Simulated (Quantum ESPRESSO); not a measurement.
# Band gap under strain: stanene monolayer

Runs of stanene monolayer, by PBEsol in Quantum ESPRESSO; each point is a run of its own. Spin–orbit coupling is left out.

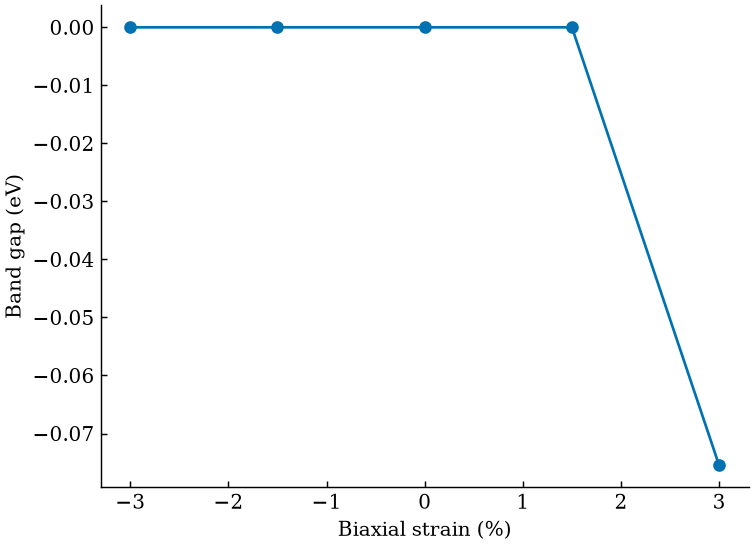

The gap is 0.00 eV in the starting cell, from which the strain counts, 0.00 eV at −3 % and −0.08 eV at +3 %. Among these cells the one at −1.5 % has the lowest energy, so the starting cell isn't quite the equilibrium of this functional. The gaps are taken between the mesh's k-points, so a finer mesh can make them a little smaller.

Unless a measurement is named, the values are calculated.

Cost of the run (Quantum ESPRESSO, whole script of 5 runs, PBEsol, Sn, k-mesh 12×12×1, cutoff 40 Ry): 3.1 min of wall time on 4 MPI ranks of Arm Neoverse V2, shared host.

[This study's Quantum ESPRESSO runs used version 7.5.]
